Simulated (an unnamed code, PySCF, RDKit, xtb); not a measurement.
# Which structure has the formula LiAlSi2H3?, part 2 of 2

Given the formula LiAlSi2H3 (odd number of electrons) and nothing else, which arrangement of the atoms is the most stable in the gas at 298.15 K, and what are its properties?

xtb, the unnamed code and PySCF; isolated molecules. Earlier steps stand in the parts before.

## 11. c142a at CCSD(T)/def2-SVP

Input file input.yaml:

```yaml
basis:
  gaussian: {orbitals: def2-SVP}
crystal:
  periodic: [false, false, false]
  atoms:
    - {symbol: Al, position_ang: [1.114532, 1.447113, -0.016261]}
    - {symbol: Li, position_ang: [-0.648732, 0.301243, -1.225137]}
    - {symbol: Si, position_ang: [0.523631, -1.014222, 0.730461]}
    - {symbol: Si, position_ang: [2.142466, -0.203158, 1.980316]}
    - {symbol: H, position_ang: [-0.529888, 1.718478, -0.012572]}
    - {symbol: H, position_ang: [1.103491, 0.850302, -1.572456]}
    - {symbol: H, position_ang: [2.080025, 2.663430, 0.317945]}
magnetization: {spin_polarized: true, initial_magnetization: 1}
correlation: {method: ccsd_t, frozen_orbitals: {Si: 5, Li: 0, Al: 5, H: 0}}
scf: {omitted_lower_state_checks: [cluster_reference]}
```

Command:

```
$ dft run input.yaml --threads 1 --pin off --max-ram 2610MiB --events-out events.jsonl --progress --plain --runs-dir runs
```

What it wrote, shortened:

```text
Warning: RAYON_NUM_THREADS=1 ignored (pool sized by the plan → 1); use --threads N
Functional definition: HF
  name "HF"
[...]
776 factors; integrals over basis functions are off by at most 1.1e-3 eV
[...]
mean field -22548.33201828 eV, -828.6359178635 hartree, gradient 2.7e-6 eV, S^2 0.759162; 8 other end points of the search recorded, 0 dependent functions left out
15 core orbitals not correlated: weight in the atoms' cores, before any rotation towards them, 1.000 or more for the frozen orbitals, at most 0.000 for the correlated occupied ones
reference -22548.33201828 eV, -828.6359178635 hartree; 9, 8 occupied and 54, 55 virtual orbitals, 776 factors
second order -6.90755016 eV of doubles, -0.00000000 eV of singles
cycle   1  -7.77645906 eV  change   -8.7e-1 eV  update   9.6e-2
[...]
cycle  13  -8.20188895 eV  change   -1.2e-5 eV  update   1.8e-5
perturbative correction -0.37535369 eV, -0.0137939935 hartree
Total energy: -22556.90926092 eV, -828.9511257164 hartree
Checks for a lower state left out: cluster_reference
```

Run time: 14 s. Hardware: 1 thread of Arm Neoverse V1, shared host; peak memory 0.31 GiB.

The reference is strongly spin-contaminated for c840a (⟨S²⟩ 1.19), c840a (⟨S²⟩ 1.21), so the correlated energies there are unreliable.

## 12. The ranking

Energies in kcal/mol from c518a; G adds the thermal terms to the CCSD(T)/def2-SVP + MP2/def2-TZVPP - MP2/def2-SVP energy.

```
label                         SMILES     spin  PBE0-D3(BJ)/def2-SVP  HF/def2-SVP  MP2/def2-SVP  CCSD(T)/def2-SVP + MP2/def2-TZVPP - MP2/def2-SVP     G  share at equilibrium     T1
c518a      [Li][H][AlH]1[Si][SiH]1 ‡  doublet                   0.0          0.0           0.0                                               0.0   0.0               100.0 %  0.038
c142a  [H]1[Li]2[H][AlH]1[Si][Si]2 ‡  doublet                  15.0         11.1          12.4                                              12.5  11.2               < 0.1 %  0.016
c840a    [H]1[AlH2][Si]12[Li][Si]2 ‡  doublet                  26.1         18.9          30.2                                              25.3  22.6               < 0.1 %  0.054
```

‡ marks the bonded skeleton alone, with all bonds drawn single: no Lewis structure was assigned that passes a check against the bond lengths.

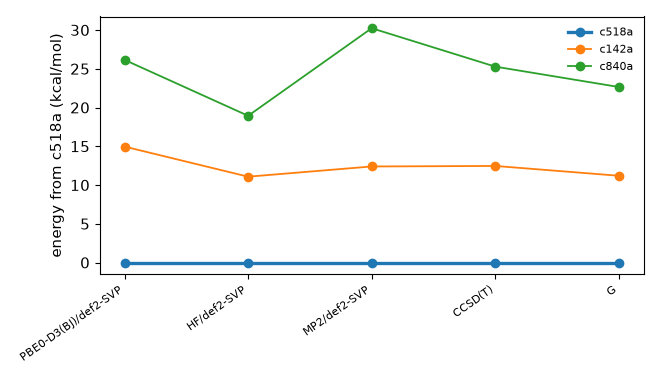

The finalists at each level, measured from c518a.

Lowest found: c518a, `[Li][H][AlH]1[Si][SiH]1` ‡, a doublet of point group C1. Bond lengths: Al1–Si3 2.497 Å, Si3–Si4 2.158 Å, Si3–H5 1.502 Å, Al1–H6 1.588 Å, Al1–H7 1.670 Å. Angles: Al1–Si3–Si4 65.9°, Si3–Al1–H6 133.2°, Si3–Al1–H7 105.9°, Al1–Si3–H5 143.3°, Si4–Si3–H5 145.6°, H6–Al1–H7 112.8°. H7 bridges Al1 and Li2 (1.670 and 1.783 Å).

```xyz
7

Al   -0.0219    0.1736    1.9631
Li   -0.0767   -0.2979   -0.5220
Si    1.4623    1.6730    0.6268
Si   -0.6277    2.2051    0.5494
H     2.8735    2.1719    0.5032
H    -0.1435   -0.1312    3.5164
H    -0.2787   -1.1774    1.0155
```

‡ marks the bonded skeleton alone, with all bonds drawn single: no Lewis structure was assigned that passes a check against the bond lengths.

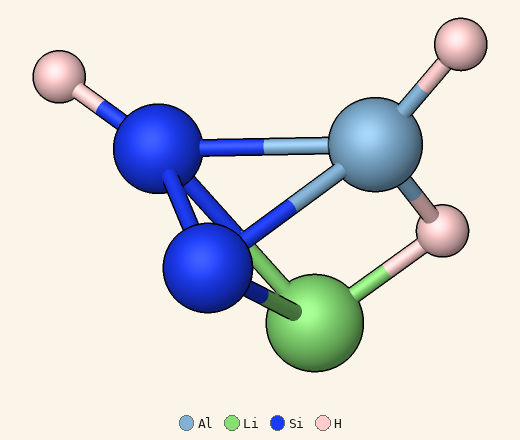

The lowest structure found, seen from a chosen angle (aluminium light blue, lithium green, silicon blue, hydrogen pink).

## 13. Density, orbitals and dipole (PBE0/def2-TZVPD)

Input file input.yaml:

```yaml
crystal:
  periodic: [false, false, false]
  atoms:
    - {symbol: Al, position_ang: [-0.021932, 0.173573, 1.963139]}
    - {symbol: Li, position_ang: [-0.076698, -0.297884, -0.522018]}
    - {symbol: Si, position_ang: [1.462308, 1.673010, 0.626830]}
    - {symbol: Si, position_ang: [-0.627696, 2.205098, 0.549426]}
    - {symbol: H, position_ang: [2.873550, 2.171930, 0.503224]}
    - {symbol: H, position_ang: [-0.143463, -0.131175, 3.516435]}
    - {symbol: H, position_ang: [-0.278725, -1.177422, 1.015545]}
basis:
  gaussian: {orbitals: def2-TZVPD}
magnetization: {spin_polarized: true, initial_magnetization: 1}
hamiltonian: {xc: pbe0}
output: {forces: true, orbitals: {seedname: orbitals}}
```

Command:

```
$ dft run input.yaml --threads 1 --pin off --max-ram 2610MiB --events-out events.jsonl --progress --plain --runs-dir runs
```

What it wrote, shortened:

```text
Warning: RAYON_NUM_THREADS=1 ignored (pool sized by the plan → 1); use --threads N
[... 2 set-up lines as earlier in the session ...]
[...]
1204 factors; their error is unknown
[...]
mean field -22594.79466469 eV, -830.3433886254 hartree, gradient 4.1e-6 eV, S^2 0.760960; 4 other end points of the search recorded, 0 dependent functions left out
[...]
reference -22594.79471275 eV, -830.3433903915 hartree; 24, 23 occupied and 149, 150 virtual orbitals, 1204 factors
[...]
Atom 2 at     1.462308     1.673010     0.626830 Å, force    -0.136652     0.019105     0.002544 eV/Å
Atom 3 at    -0.627696     2.205098     0.549426 Å, force     0.156226    -0.080878    -0.003220 eV/Å
Atom 4 at     2.873550     2.171930     0.503224 Å, force    -0.068192    -0.038961     0.000382 eV/Å
Atom 5 at    -0.143463    -0.131175     3.516435 Å, force    -0.002239    -0.002013    -0.039225 eV/Å
Atom 6 at    -0.278725    -1.177422     1.015545 Å, force    -0.001129    -0.028018     0.051048 eV/Å
Dipole moment:    -0.002523    -0.531788    -0.733031 e Å
```

Run time: 36 s. Hardware: 1 thread of Arm Neoverse V1, shared host; peak memory 0.49 GiB.

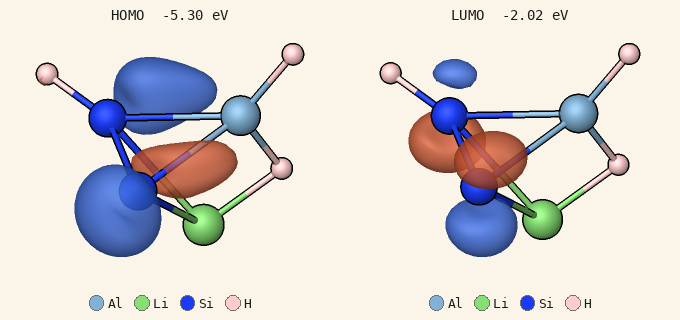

Frontier orbitals of this run (spin up), surfaces at ±0.2 Å^-3/2.

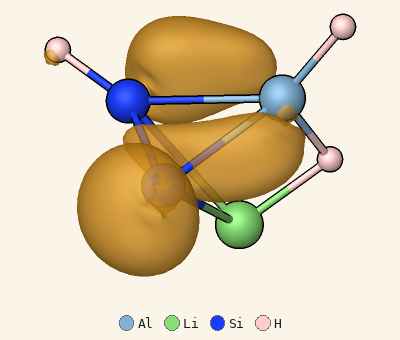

Spin density, surfaces at ±0.03 e/Å³.

## 14. Frequencies after a tight-binding relaxation (GFN2-xTB)

Input file start.xyz:

```xyz
7
c518a
Al    -0.021932     0.173573     1.963139
Li    -0.076698    -0.297884    -0.522018
Si     1.462308     1.673010     0.626830
Si    -0.627696     2.205098     0.549426
H      2.873550     2.171930     0.503224
H     -0.143463    -0.131175     3.516435
H     -0.278725    -1.177422     1.015545
```

Command:

```
$ xtb start.xyz --gfn 2 --ohess tight --uhf 1
```

What it wrote, shortened:

```text
[...]
         ::                     SUMMARY                     ::
         :::::::::::::::::::::::::::::::::::::::::::::::::::::
         :: total energy              -6.222451088339 Eh    ::
         :: gradient norm              0.000265165246 Eh/a0 ::
         :: HOMO-LUMO gap              0.639127986205 eV    ::
         ::.................................................::
         :: SCC energy                -6.257572152974 Eh    ::
         :: -> isotropic ES            0.034677964998 Eh    ::
         :: -> anisotropic ES         -0.009759485567 Eh    ::
         :: -> anisotropic XC         -0.012269194195 Eh    ::
         :: -> dispersion             -0.007204968988 Eh    ::
         :: repulsion energy           0.035121064635 Eh    ::
         :: add. restraining           0.000000000000 Eh    ::
         :: total charge               0.000000000004 e     ::
         :::::::::::::::::::::::::::::::::::::::::::::::::::::
[...]
          | TOTAL ENERGY               -6.222451088353 Eh   |
          | TOTAL ENTHALPY             -6.194536153557 Eh   |
          | TOTAL FREE ENERGY          -6.234310211999 Eh   |
          | GRADIENT NORM               0.000265163830 Eh/α |
[...]
```

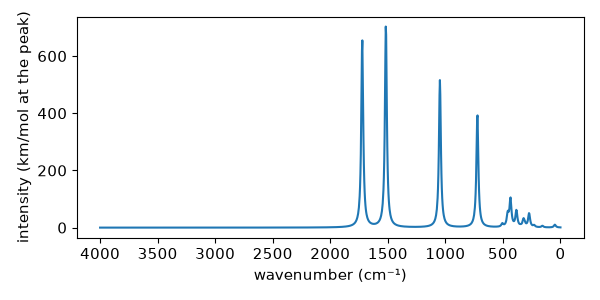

Harmonic infrared spectrum, unscaled, lines broadened by 10 cm⁻¹.

## 15. Electronic excitations (TD-PBE0/def2-SVPD)

Input file run.py:

```python
# AlH3LiSi2
from pyscf import gto, dft, tdscf

mol = gto.M(
    atom=[
    ('Al', (-0.021932, 0.173573, 1.963139)),
    ('Li', (-0.076698, -0.297884, -0.522018)),
    ('Si', (1.462308, 1.673010, 0.626830)),
    ('Si', (-0.627696, 2.205098, 0.549426)),
    ('H', (2.873550, 2.171930, 0.503224)),
    ('H', (-0.143463, -0.131175, 3.516435)),
    ('H', (-0.278725, -1.177422, 1.015545)),
],
    max_memory=1860,
    spin=1,
    verbose=3,
    basis='def2-svpd',
)

mf = dft.UKS(mol, xc='pbe0')
mf = mf.density_fit(auxbasis='def2-universal-jkfit')
mf.grids.level = 2
mf.max_cycle = 100
mf.kernel()
if not mf.converged:
    mf = mf.newton().run(mf.mo_coeff, mf.mo_occ)

energy = mf.e_tot
print('Final energy', energy)

td = tdscf.TDA(mf)
td.nstates = 5
td.kernel()
td.analyze()
roots = td.e * 27.211386
osc = td.oscillator_strength()
print('state   eV      nm      f')
for i, (w, f) in enumerate(zip(roots, osc), 1):
    print('%3d %9.4f %8.1f %9.5f' % (i, w, 1239.842 / w, f))
```

Command:

```
$ OMP_NUM_THREADS=1 python run.py
```

What it wrote:

```text
WARN: HOMO -0.181093194499153 >= LUMO -0.181093194499153

converged SCF energy = -830.059373088027  <S^2> = 0.75945927  2S+1 = 2.009437
Final energy -830.0593730880273
Excitation energies (eV)
[1.5562084  1.82769757 2.0264931  2.0897751  2.76699085]

** Excitation energies and oscillator strengths **
state   eV      nm      f
  1    1.5562    796.7   0.00128
  2    1.8277    678.4   0.00090
  3    2.0265    611.8   0.00098
  4    2.0898    593.3   0.00007
  5    2.7670    448.1   0.00014
```

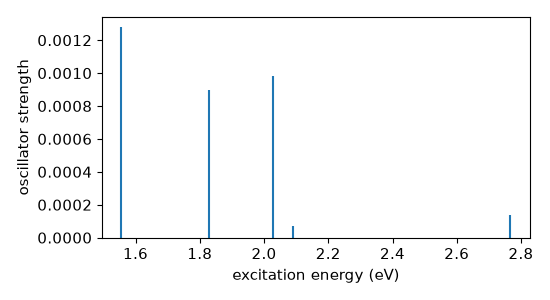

Vertical excitations as sticks.

The roots found:

```
excited state  energy (eV)  strength
            1        1.556    0.0013
            2        1.828    0.0009
            3        2.026    0.0010
            4        2.090    0.0001
            5        2.767    0.0001
```

## 16. The cation at the same geometry (PBE0/def2-TZVPD)

Input file input.yaml:

```yaml
crystal:
  periodic: [false, false, false]
  atoms:
    - symbol: Al
      position_ang: [-0.021932, 0.173573, 1.963139]
    - symbol: Li
      position_ang: [-0.076698, -0.297884, -0.522018]
    - symbol: Si
      position_ang: [1.462308, 1.673010, 0.626830]
    - symbol: Si
      position_ang: [-0.627696, 2.205098, 0.549426]
    - symbol: H
      position_ang: [2.873550, 2.171930, 0.503224]
    - symbol: H
      position_ang: [-0.143463, -0.131175, 3.516435]
    - symbol: H
      position_ang: [-0.278725, -1.177422, 1.015545]
basis:
  gaussian: {orbitals: def2-TZVPD}
total_charge: 1
hamiltonian: {xc: pbe0}
```

Command:

```
$ dft run input.yaml --threads 1 --pin off --max-ram 2610MiB --events-out events.jsonl --progress --plain --runs-dir runs
```

What it wrote, shortened:

```text
Warning: RAYON_NUM_THREADS=1 ignored (pool sized by the plan → 1); use --threads N
[... 2 set-up lines as earlier in the session ...]
[...]
1204 factors; their error is unknown
[...]
mean field -22587.74632772 eV, -830.0843670194 hartree, gradient 5.8e-5 eV, S^2 0.000000; 0 other end points of the search recorded, 0 dependent functions left out
reference -22587.74636834 eV, -830.0843685122 hartree; 23, 23 occupied and 150, 150 virtual orbitals, 1204 factors
Total energy: -22587.74636834 eV, -830.0843685122 hartree
```

Run time: 7.5 s. Hardware: 1 thread of Arm Neoverse V1, shared host; peak memory 0.43 GiB.

Difference from the parent: 7.05 eV. Only this spin of the product was run; a higher spin can lie lower.

## 17. The anion at the same geometry (PBE0/def2-TZVPD)

Input file input.yaml:

```yaml
crystal:
  periodic: [false, false, false]
  atoms:
    - {symbol: Al, position_ang: [-0.021932, 0.173573, 1.963139]}
    - {symbol: Li, position_ang: [-0.076698, -0.297884, -0.522018]}
    - {symbol: Si, position_ang: [1.462308, 1.673010, 0.626830]}
    - {symbol: Si, position_ang: [-0.627696, 2.205098, 0.549426]}
    - {symbol: H, position_ang: [2.873550, 2.171930, 0.503224]}
    - {symbol: H, position_ang: [-0.143463, -0.131175, 3.516435]}
    - {symbol: H, position_ang: [-0.278725, -1.177422, 1.015545]}
basis:
  gaussian: {orbitals: def2-TZVPD}
hamiltonian: {xc: {name: PBE0}}
scf: {lower_state_search: "off"}
total_charge: -1
```

Command:

```
$ dft run input.yaml --threads 1 --pin off --max-ram 2610MiB --events-out events.jsonl --progress --plain --runs-dir runs
```

What it wrote, shortened:

```text
Warning: RAYON_NUM_THREADS=1 ignored (pool sized by the plan → 1); use --threads N
[... 2 set-up lines as earlier in the session ...]
[...]
1204 factors; their error is unknown
[...]
mean field -22596.16012371 eV, -830.3935683188 hartree, gradient 4.5e-6 eV, S^2 0.000000; 0 other end points of the search recorded, 0 dependent functions left out
reference -22596.16017068 eV, -830.3935700451 hartree; 24, 24 occupied and 149, 149 virtual orbitals, 1204 factors
Total energy: -22596.16017068 eV, -830.3935700451 hartree
Checks for a lower state left out: stability, starts, cluster_reference, orbital_swaps, neighbouring_geometries, increment
```

Run time: 4.5 s. Hardware: 1 thread of Arm Neoverse V1, shared host; peak memory 0.43 GiB.

Parent less the species with the added electron: 1.37 eV.

## 18. The quartet at the same geometry (PBE0/def2-TZVPD)

Input file input.yaml:

```yaml
crystal:
  periodic: [false, false, false]
  atoms:
    - symbol: Al
      position_ang: [-0.021932, 0.173573, 1.963139]
    - symbol: Li
      position_ang: [-0.076698, -0.297884, -0.522018]
    - symbol: Si
      position_ang: [1.462308, 1.673010, 0.626830]
    - symbol: Si
      position_ang: [-0.627696, 2.205098, 0.549426]
    - symbol: H
      position_ang: [2.873550, 2.171930, 0.503224]
    - symbol: H
      position_ang: [-0.143463, -0.131175, 3.516435]
    - symbol: H
      position_ang: [-0.278725, -1.177422, 1.015545]
basis:
  gaussian: {orbitals: def2-TZVPD}
magnetization: {spin_polarized: true, initial_magnetization: 3}
hamiltonian: {xc: pbe0}
```

Command:

```
$ dft run input.yaml --threads 1 --pin off --max-ram 2610MiB --events-out events.jsonl --progress --plain --runs-dir runs
```

What it wrote, shortened:

```text
Warning: RAYON_NUM_THREADS=1 ignored (pool sized by the plan → 1); use --threads N
[... 2 set-up lines as earlier in the session ...]
[...]
1204 factors; their error is unknown
[...]
mean field -22592.90724543 eV, -830.2740272470 hartree, gradient 2.9e-5 eV, S^2 3.765266; 2 other end points of the search recorded, 0 dependent functions left out
reference -22592.90729535 eV, -830.2740290816 hartree; 25, 22 occupied and 148, 151 virtual orbitals, 1204 factors
Total energy: -22592.90729535 eV, -830.2740290816 hartree
```

It took 22 s on 1 thread of Arm Neoverse V1, shared host; peak memory 0.49 GiB.

It lies 1.89 eV above the doublet.

## 19. Stability of the SCF solution (PBE0/def2-SVP)

Input file job.py:

```python
from pyscf import gto, dft

mol = gto.M(
    atom=[
    ('Al', (-0.021932, 0.173573, 1.963139)),
    ('Li', (-0.076698, -0.297884, -0.522018)),
    ('Si', (1.462308, 1.673010, 0.626830)),
    ('Si', (-0.627696, 2.205098, 0.549426)),
    ('H', (2.873550, 2.171930, 0.503224)),
    ('H', (-0.143463, -0.131175, 3.516435)),
    ('H', (-0.278725, -1.177422, 1.015545)),
],
    charge=0,
    basis='def2-svp',
    spin=1,
    verbose=3,
    max_memory=1860,
)

mf = dft.UKS(mol, xc='pbe0')
mf = mf.density_fit(auxbasis='def2-universal-jkfit')
mf.max_cycle = 100
mf.grids.level = 3
mf.kernel()
if not mf.converged:
    mf = mf.newton().run(mf.mo_coeff, mf.mo_occ)

e_final = mf.e_tot
print('E = %.10f Eh' % e_final)
mo_i, mo_e, stable_i, stable_e = mf.stability(internal=True, external=True, return_status=True)
print('stable: internal', stable_i, 'external', stable_e)
```

Command:

```
$ OMP_NUM_THREADS=1 python job.py
```

What it wrote:

```text
WARN: HOMO -0.180390960619727 >= LUMO -0.180390960619727

converged SCF energy = -830.052738927777  <S^2> = 0.75825883  2S+1 = 2.0082419
E = -830.0527389278 Eh
<class 'pyscf.df.df_jk.DFUKS'> wavefunction is stable in the internal stability analysis
<class 'pyscf.df.df_jk.DFUKS'> wavefunction is stable in the real -> complex stability analysis
<class 'pyscf.df.df_jk.DFUKS'> wavefunction has an UHF/UKS -> GHF/GKS instability
stable: internal True external False
```

The stability test raises a flag; for an open shell a flag towards a general spinor solution can be the free rotation of the spin.

## 20. Results

This closing draws on all 2 parts.

```
                                                       quantity                                                                    value
                                         lowest structure found                                            hydrogen-bridged, doublet, C1
                                                  next finalist        [H]1[Li]2[H][AlH]1[Si][Si]2 ‡, doublet, 11.2 kcal/mol higher in G
                      share at equilibrium, among the finalists                                                                  100.0 %
                                                         funnel  71 starts, 53 minima at GFN2-xTB, 6 screening runs, 3 relaxed, 3 ranked
harmonic wavenumbers, lowest and highest (PBE0-D3(BJ)/def2-SVP)                                                         92 and 2169 cm⁻¹
                            rotational constants, same geometry                                             0.1577, 0.1152, 0.09316 cm⁻¹
                                dipole moment (PBE0/def2-TZVPD)                                                                   4.35 D
           HOMO energy (highest over α and β) (PBE0/def2-TZVPD)                                                                 -5.30 eV
            LUMO energy (lowest over α and β) (PBE0/def2-TZVPD)                                                                 -2.83 eV
                          lowest excitation (TD-PBE0/def2-SVPD)                                                      1.56 eV (f = 0.001)
             vertical ionisation energy (to the singlet cation)                                                                  7.05 eV
                                     vertical electron affinity                                                                  1.37 eV
                                  vertical quartet less doublet                                                                 +1.89 eV
```

**Reading.** a hydrogen-bridged structure, in which H7 bridges Al1 and Li2 (1.670 and 1.783 Å) comes out lowest. The margin of 11.2 kcal/mol over the next finalist is beyond the usual error of the last level; it says nothing of structures that weren't ranked. PBE0-D3(BJ)/def2-SVP, HF/def2-SVP and MP2/def2-SVP already put its bonding pattern lowest among the structures in one piece. A large T1 diagnostic among the finalists warns that one reference determinant may not suffice. It concerns: the finalist [H]1[AlH2][Si]12[Li][Si]2 ‡ (doublet). The stability test raises a flag; for an open shell a flag towards a general spinor solution can be the free rotation of the spin. The search is not exhaustive (a finite list of starts, one conformer a finalist), so a lower isomer can't be ruled out. Patterns outside the rules of the enumeration were met only by chance.

‡ marks the bonded skeleton alone, with all bonds drawn single: no Lewis structure was assigned that passes a check against the bond lengths.
